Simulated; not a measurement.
## Run report: WH7Cl, nudged elastic band (part 1 of 2)

- system: WH7Cl
- method: RKS B3LYP/def2-SVP

The run did not end well. It belongs to a series of runs on one base structure; here: band between the two ends.

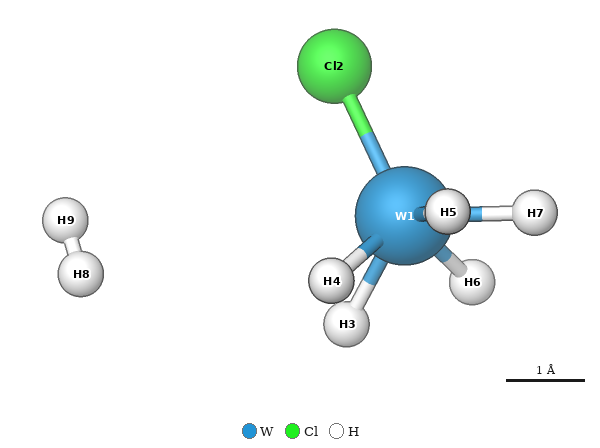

Fig. 1: The starting structure (ball-and-stick view, seen at a tilt; atoms are numbered from 1 in the order of the input). Sticks mark near contacts.

The input
```yaml
crystal:
  periodic: [false, false, false]
  atoms:
    - { symbol: W, position_ang: [-0.334776, -0.327001, 0.050567] }
    - { symbol: Cl, position_ang: [-0.573793, -0.54202, 2.278441] }
    - { symbol: H, position_ang: [1.242753, -0.033494, -0.462952] }
    - { symbol: H, position_ang: [-0.027403, 1.243476, -0.476272] }
    - { symbol: H, position_ang: [-1.623465, 0.440754, -0.716797] }
    - { symbol: H, position_ang: [0.433781, -1.627469, -0.695828] }
    - { symbol: H, position_ang: [-1.337529, -1.333527, -0.855191] }
    - { symbol: H, position_ang: [2.409999, 2.436999, 1.724434] }
    - { symbol: H, position_ang: [2.251933, 2.285684, 2.452798] }
basis:
  gaussian: { orbitals: def2-SVP }
hamiltonian:
  xc: b3lyp
neb:
  order_check: false
  images: 5
  f_tol: 0.03
  max_iterations: 60
  final_atoms:
    - { symbol: W, position_ang: [0.08203724, 0.08442774, -0.51241835] }
    - { symbol: Cl, position_ang: [0.40510608, 0.44067841, 2.69142421] }
    - { symbol: H, position_ang: [1.50997956, -0.55545408, 0.10660404] }
    - { symbol: H, position_ang: [-0.56110439, 1.52023164, 0.0846585] }
    - { symbol: H, position_ang: [-1.36527655, -0.07252327, 0.33047456] }
    - { symbol: H, position_ang: [-0.08711396, -1.35352854, 0.34402185] }
    - { symbol: H, position_ang: [-0.08578494, -0.10122126, -2.2336585] }
    - { symbol: H, position_ang: [1.22971194, 1.23434297, -0.05918049] }
    - { symbol: H, position_ang: [1.31394502, 1.3464484, 2.54727417] }
  initial_path:
    images:
      - { positions_ang: [[-0.334776, -0.327001, 0.050567], [-0.573793, -0.54202, 2.278441], [1.242753, -0.033494, -0.462952], [-0.027403, 1.243476, -0.476272], [-1.623465, 0.440754, -0.716797], [0.433781, -1.627469, -0.695828], [-1.337529, -1.333527, -0.855191], [2.409999, 2.436999, 1.724434], [2.251933, 2.285684, 2.452798]] }
      - { positions_ang: [[-0.22616113, -0.2196991, 0.03732542], [-0.37041129, -0.34289736, 2.43556106], [1.39874919, -0.03016953, -0.31436223], [-0.01531244, 1.40044647, -0.32664717], [-1.65851145, 0.29827933, -0.46490893], [0.28027685, -1.65983868, -0.44752466], [-0.90413851, -0.90336393, -1.13962874], [2.05438442, 2.08373936, 1.34803109], [1.88262435, 1.91690545, 2.17135417]] }
      - { positions_ang: [[-0.11754626, -0.11239721, 0.02408383], [-0.16702957, -0.14377471, 2.59268112], [1.55474539, -0.02684507, -0.16577246], [-0.00322188, 1.55741695, -0.17702235], [-1.6935579, 0.15580465, -0.21302087], [0.1267727, -1.69220836, -0.19922132], [-0.47074803, -0.47320086, -1.42406649], [1.69876984, 1.73047972, 0.97162819], [1.5133157, 1.54812689, 1.88991035]] }
      - { positions_ang: [[-0.00893138, -0.00509531, 0.01084225], [0.03635214, 0.05534793, 2.74980118], [1.71074158, -0.0235206, -0.0171827], [0.00886869, 1.71438742, -0.02739752], [-1.72860435, 0.01332998, 0.0388672], [-0.02673145, -1.72457805, 0.04908202], [-0.03735754, -0.04303779, -1.70850423], [1.34315527, 1.37722007, 0.59522528], [1.14400705, 1.17934834, 1.60846652]] }
      - { positions_ang: [[0.02139149, 0.0247457, -0.16357795], [0.15927012, 0.18379143, 2.73034219], [1.64382091, -0.20083176, 0.02407955], [-0.18112234, 1.64966883, 0.00995448], [-1.60749508, -0.01528777, 0.13606965], [-0.04685895, -1.60089488, 0.1473953], [-0.0535, -0.06243228, -1.88355565], [1.30534083, 1.32959437, 0.37709002], [1.20065304, 1.23504836, 1.9214024]] }
      - { positions_ang: [[0.05171437, 0.05458672, -0.33799815], [0.2821881, 0.31223492, 2.7108832], [1.57690023, -0.37814292, 0.0653418], [-0.37111337, 1.58495023, 0.04730649], [-1.48638582, -0.04390552, 0.23327211], [-0.06698645, -1.47721171, 0.24570858], [-0.06964247, -0.08182677, -2.05860707], [1.26752638, 1.28196867, 0.15895477], [1.25729903, 1.29074838, 2.23433829]] }
      - { positions_ang: [[0.08203724, 0.08442774, -0.51241835], [0.40510608, 0.44067841, 2.69142421], [1.50997956, -0.55545408, 0.10660404], [-0.56110439, 1.52023164, 0.0846585], [-1.36527655, -0.07252327, 0.33047456], [-0.08711396, -1.35352854, 0.34402185], [-0.08578494, -0.10122126, -2.2336585], [1.22971194, 1.23434297, -0.05918049], [1.31394502, 1.3464484, 2.54727417]] }
```

Run on 1 thread of Arm Neoverse V1, 24 GiB of memory available, shared host.

Run as:
```bash
dft run input.yaml --threads 1 --pin off --max-ram 2048MiB --backend cpu --events-out ev --progress --plain --runs-dir out
```

The program's output
```
Engine: dft, aarch64-unknown-linux-gnu
Functional definition: B3LYP
  parameter a0 = 0.2
  parameter ax = 0.72
  parameter ac = 0.81
  exchange = (1 - a0 - ax)*slater_x + ax*b88_x + a0*exact_x
  correlation = (1 - ac)*vwn_rpa_c + ac*lyp_c
908 factors; integrals over basis functions are off by at most 5.6e-4 eV
mean field evaluation 1: about -14456.9719 eV, gradient 1.9e1 eV
mean field evaluation 2: about -14457.3112 eV, gradient 1.8e1 eV
mean field evaluation 4: about -14458.1518 eV, gradient 2.4e0 eV
mean field evaluation 8: about -14458.1911 eV, gradient 2.6e-2 eV
mean field -14458.19112762 eV, -531.3287238262 hartree, gradient 7.4e-5 eV, S^2 0.000000; 0 other end points of the search recorded, 0 dependent functions left out
the calculation of the forces begins
reference -14458.19143331 eV, -531.3287350599 hartree; 19, 19 occupied and 66, 66 virtual orbitals, 908 factors
912 factors; integrals over basis functions are off by at most 8.0e-4 eV
mean field evaluation 16: about -14455.5086 eV, gradient 1.7e1 eV
mean field -14456.56015160 eV, -531.2687865628 hartree, gradient 5.6e-6 eV, S^2 0.000000; 0 other end points of the search recorded, 0 dependent functions left out
[... from here on the field's lines of each further geometry are left out, up to the last ...]
NEB iter   1: max|band force component| = 1.336e1 eV/Å  barrier→ = 6.6685 eV  barrier← = 5.0375 eV  Δτ_max = 0.2000 Å  (251 SCF iters)
NEB iter   2: max|band force component| = 5.413e0 eV/Å  barrier→ = 4.3399 eV  barrier← = 2.7089 eV  Δτ_max = 0.2000 Å  (195 SCF iters)
NEB iter   3: max|band force component| = 2.651e0 eV/Å  barrier→ = 4.3388 eV  barrier← = 2.7078 eV  Δτ_max = 0.2000 Å  (181 SCF iters)
NEB iter   4: max|band force component| = 1.923e0 eV/Å  barrier→ = 4.6225 eV  barrier← = 2.9915 eV  Δτ_max = 0.2000 Å  (187 SCF iters)
NEB iter   5: max|band force component| = 1.038e0 eV/Å  barrier→ = 3.6263 eV  barrier← = 1.9954 eV  Δτ_max = 0.2000 Å  (175 SCF iters)
NEB iter   6: max|band force component| = 3.316e0 eV/Å  barrier→ = 2.5351 eV  barrier← = 0.9041 eV  Δτ_max = 0.0995 Å  (178 SCF iters)
NEB iter   7: max|band force component| = 1.956e0 eV/Å  barrier→ = 2.2535 eV  barrier← = 0.6225 eV  Δτ_max = 0.1003 Å  (164 SCF iters)
NEB iter   8: max|band force component| = 1.131e0 eV/Å  barrier→ = 2.1076 eV  barrier← = 0.4767 eV  CI = image 5  Δτ_max = 0.1956 Å  (164 SCF iters)
NEB iter   9: max|band force component| = 2.089e0 eV/Å  barrier→ = 2.5137 eV  barrier← = 0.8827 eV  CI = image 5  Δτ_max = 0.1011 Å  (170 SCF iters)
NEB iter  10: max|band force component| = 1.868e0 eV/Å  barrier→ = 2.4344 eV  barrier← = 0.8034 eV  CI = image 5  Δτ_max = 0.2000 Å  (162 SCF iters)
NEB iter  11: max|band force component| = 1.416e0 eV/Å  barrier→ = 2.4666 eV  barrier← = 0.8356 eV  CI = image 5  Δτ_max = 0.2000 Å  (169 SCF iters)
NEB iter  12: max|band force component| = 7.091e-1 eV/Å  barrier→ = 2.4640 eV  barrier← = 0.8330 eV  CI = image 5  Δτ_max = 0.2000 Å  (167 SCF iters)
NEB iter  13: max|band force component| = 1.285e0 eV/Å  barrier→ = 2.5986 eV  barrier← = 0.9676 eV  CI = image 5  Δτ_max = 0.0998 Å  (168 SCF iters)
NEB iter  14: max|band force component| = 1.129e0 eV/Å  barrier→ = 2.5327 eV  barrier← = 0.9018 eV  CI = image 5  Δτ_max = 0.2000 Å  (158 SCF iters)
NEB iter  15: max|band force component| = 7.347e-1 eV/Å  barrier→ = 2.4688 eV  barrier← = 0.8378 eV  CI = image 5  Δτ_max = 0.2000 Å  (176 SCF iters)
NEB iter  16: max|band force component| = 9.007e-1 eV/Å  barrier→ = 2.4499 eV  barrier← = 0.8189 eV  CI = image 5  Δτ_max = 0.0819 Å  (162 SCF iters)
NEB iter  17: max|band force component| = 4.651e-1 eV/Å  barrier→ = 2.4382 eV  barrier← = 0.8072 eV  CI = image 5  Δτ_max = 0.0556 Å  (159 SCF iters)
NEB iter  18: max|band force component| = 1.716e-1 eV/Å  barrier→ = 2.4350 eV  barrier← = 0.8040 eV  CI = image 5  Δτ_max = 0.0607 Å  (160 SCF iters)
NEB iter  19: max|band force component| = 1.689e-1 eV/Å  barrier→ = 2.4319 eV  barrier← = 0.8009 eV  CI = image 5  Δτ_max = 0.0993 Å  (160 SCF iters)
NEB iter  20: max|band force component| = 3.301e-1 eV/Å  barrier→ = 2.4317 eV  barrier← = 0.8007 eV  CI = image 5  Δτ_max = 0.0504 Å  (163 SCF iters)
NEB iter  21: max|band force component| = 1.923e-1 eV/Å  barrier→ = 2.4317 eV  barrier← = 0.8008 eV  CI = image 5  Δτ_max = 0.0500 Å  (160 SCF iters)
NEB iter  22: max|band force component| = 2.252e-1 eV/Å  barrier→ = 2.4317 eV  barrier← = 0.8007 eV  CI = image 5  Δτ_max = 0.0250 Å  (163 SCF iters)
NEB iter  23: max|band force component| = 2.750e-1 eV/Å  barrier→ = 2.4317 eV  barrier← = 0.8007 eV  CI = image 5  Δτ_max = 0.0126 Å  (147 SCF iters)
NEB iter  24: max|band force component| = 2.893e-1 eV/Å  barrier→ = 2.4317 eV  barrier← = 0.8007 eV  CI = image 5  Δτ_max = 0.0125 Å  (146 SCF iters)
NEB iter  25: max|band force component| = 3.062e-1 eV/Å  barrier→ = 2.4317 eV  barrier← = 0.8007 eV  CI = image 5  Δτ_max = 0.0250 Å  (141 SCF iters)
NEB iter  26: max|band force component| = 3.479e-1 eV/Å  barrier→ = 2.4317 eV  barrier← = 0.8007 eV  CI = image 5  Δτ_max = 0.0507 Å  (145 SCF iters)
NEB iter  27: max|band force component| = 4.233e-1 eV/Å  barrier→ = 2.4317 eV  barrier← = 0.8007 eV  CI = image 5  Δτ_max = 0.1010 Å  (148 SCF iters)
NEB iter  28: max|band force component| = 5.261e-1 eV/Å  barrier→ = 2.4317 eV  barrier← = 0.8007 eV  CI = image 5  Δτ_max = 0.1016 Å  (145 SCF iters)
NEB iter  29: max|band force component| = 6.641e-1 eV/Å  barrier→ = 2.4317 eV  barrier← = 0.8007 eV  CI = image 5  Δτ_max = 0.0512 Å  (143 SCF iters)
NEB iter  30: max|band force component| = 4.897e-1 eV/Å  barrier→ = 2.4317 eV  barrier← = 0.8007 eV  CI = image 5  Δτ_max = 0.0504 Å  (146 SCF iters)
NEB iter  31: max|band force component| = 4.661e-1 eV/Å  barrier→ = 2.4317 eV  barrier← = 0.8007 eV  CI = image 5  Δτ_max = 0.0500 Å  (144 SCF iters)
NEB iter  32: max|band force component| = 4.844e-1 eV/Å  barrier→ = 2.4317 eV  barrier← = 0.8007 eV  CI = image 5  Δτ_max = 0.1000 Å  (143 SCF iters)
NEB iter  33: max|band force component| = 5.297e-1 eV/Å  barrier→ = 2.4317 eV  barrier← = 0.8007 eV  CI = image 5  Δτ_max = 0.0998 Å  (141 SCF iters)
NEB iter  34: max|band force component| = 7.731e-1 eV/Å  barrier→ = 2.4317 eV  barrier← = 0.8007 eV  CI = image 5  Δτ_max = 0.0503 Å  (138 SCF iters)
NEB iter  35: max|band force component| = 6.200e-1 eV/Å  barrier→ = 2.4317 eV  barrier← = 0.8007 eV  CI = image 5  Δτ_max = 0.0504 Å  (140 SCF iters)
NEB iter  36: max|band force component| = 7.145e-1 eV/Å  barrier→ = 2.4317 eV  barrier← = 0.8007 eV  CI = image 5  Δτ_max = 0.1003 Å  (140 SCF iters)
NEB iter  37: max|band force component| = 6.674e-1 eV/Å  barrier→ = 2.4317 eV  barrier← = 0.8007 eV  CI = image 5  Δτ_max = 0.1995 Å  (136 SCF iters)
NEB iter  38: max|band force component| = 6.864e-1 eV/Å  barrier→ = 2.4317 eV  barrier← = 0.8007 eV  CI = image 5  Δτ_max = 0.1001 Å  (141 SCF iters)
NEB iter  39: max|band force component| = 2.657e-1 eV/Å  barrier→ = 2.4317 eV  barrier← = 0.8007 eV  CI = image 5  Δτ_max = 0.0530 Å  (145 SCF iters)
NEB iter  40: max|band force component| = 1.820e-1 eV/Å  barrier→ = 2.4317 eV  barrier← = 0.8007 eV  CI = image 5  Δτ_max = 0.1895 Å  (146 SCF iters)
NEB iter  41: max|band force component| = 2.147e-1 eV/Å  barrier→ = 2.4317 eV  barrier← = 0.8007 eV  CI = image 5  Δτ_max = 0.0945 Å  (137 SCF iters)
NEB iter  42: max|band force component| = 1.332e-1 eV/Å  barrier→ = 2.4317 eV  barrier← = 0.8007 eV  CI = image 5  Δτ_max = 0.0975 Å  (146 SCF iters)
NEB iter  43: max|band force component| = 1.839e-1 eV/Å  barrier→ = 2.4317 eV  barrier← = 0.8007 eV  CI = image 5  Δτ_max = 0.0479 Å  (141 SCF iters)
NEB iter  44: max|band force component| = 1.623e-1 eV/Å  barrier→ = 2.4317 eV  barrier← = 0.8007 eV  CI = image 5  Δτ_max = 0.0484 Å  (135 SCF iters)
NEB iter  45: max|band force component| = 1.853e-1 eV/Å  barrier→ = 2.4317 eV  barrier← = 0.8007 eV  CI = image 5  Δτ_max = 0.0484 Å  (146 SCF iters)
NEB iter  46: max|band force component| = 2.353e-1 eV/Å  barrier→ = 2.4317 eV  barrier← = 0.8007 eV  CI = image 5  Δτ_max = 0.0481 Å  (137 SCF iters)
NEB iter  47: max|band force component| = 2.353e-1 eV/Å  barrier→ = 2.4317 eV  barrier← = 0.8007 eV  CI = image 5  Δτ_max = 0.0981 Å  (131 SCF iters)
NEB iter  48: max|band force component| = 3.246e-1 eV/Å  barrier→ = 2.4317 eV  barrier← = 0.8007 eV  CI = image 5  Δτ_max = 0.0956 Å  (136 SCF iters)
NEB iter  49: max|band force component| = 4.319e-1 eV/Å  barrier→ = 2.4317 eV  barrier← = 0.8007 eV  CI = image 5  Δτ_max = 0.0955 Å  (142 SCF iters)
NEB iter  50: max|band force component| = 5.587e-1 eV/Å  barrier→ = 2.4317 eV  barrier← = 0.8007 eV  CI = image 5  Δτ_max = 0.0950 Å  (138 SCF iters)
NEB iter  51: max|band force component| = 5.368e-1 eV/Å  barrier→ = 2.4317 eV  barrier← = 0.8007 eV  CI = image 5  Δτ_max = 0.1943 Å  (140 SCF iters)
NEB iter  52: max|band force component| = 6.906e-1 eV/Å  barrier→ = 2.4317 eV  barrier← = 0.8007 eV  CI = image 5  Δτ_max = 0.1898 Å  (149 SCF iters)
NEB iter  53: max|band force component| = 8.062e-1 eV/Å  barrier→ = 2.4317 eV  barrier← = 0.8007 eV  CI = image 5  Δτ_max = 0.0958 Å  (143 SCF iters)
NEB iter  54: max|band force component| = 6.025e-1 eV/Å  barrier→ = 2.4317 eV  barrier← = 0.8007 eV  CI = image 5  Δτ_max = 0.0948 Å  (139 SCF iters)
NEB iter  55: max|band force component| = 4.945e-1 eV/Å  barrier→ = 2.4317 eV  barrier← = 0.8007 eV  CI = image 5  Δτ_max = 0.0966 Å  (136 SCF iters)
NEB iter  56: max|band force component| = 5.680e-1 eV/Å  barrier→ = 2.4317 eV  barrier← = 0.8007 eV  CI = image 5  Δτ_max = 0.0959 Å  (139 SCF iters)
NEB iter  57: max|band force component| = 5.889e-1 eV/Å  barrier→ = 2.4317 eV  barrier← = 0.8007 eV  CI = image 5  Δτ_max = 0.0956 Å  (142 SCF iters)
NEB iter  58: max|band force component| = 5.916e-1 eV/Å  barrier→ = 2.4317 eV  barrier← = 0.8007 eV  CI = image 5  Δτ_max = 0.1940 Å  (143 SCF iters)
NEB iter  59: max|band force component| = 6.226e-1 eV/Å  barrier→ = 2.4317 eV  barrier← = 0.8007 eV  CI = image 5  Δτ_max = 0.1919 Å  (153 SCF iters)
the calculation of the forces begins
reference -14458.71998458 eV, -531.3481589609 hartree; 19, 19 occupied and 66, 66 virtual orbitals, 910 factors
these checks for a lower state are left out or cut short: starts, cluster_reference, orbital_swaps, neighbouring_geometries, increment
908 factors; integrals over basis functions are off by at most 7.4e-4 eV
mean field -14455.75944946 eV, -531.2393613018 hartree, gradient 1.8e-6 eV, S^2 0.000000; 0 other end points of the search recorded, 0 dependent functions left out
the calculation of the forces begins
reference -14455.75973796 eV, -531.2393719043 hartree; 19, 19 occupied and 66, 66 virtual orbitals, 908 factors
NEB iter  60: max|band force component| = 7.871e-1 eV/Å  barrier→ = 2.4317 eV  barrier← = 0.8007 eV  CI = image 5  Δτ_max = 0.0948 Å  (144 SCF iters)
```

The B3LYP/def2-SVP path search behind this (9 atoms in its input) lasted 20 min of wall time on one thread of Arm Neoverse V1. The machine was shared with other jobs. The program was a development build.
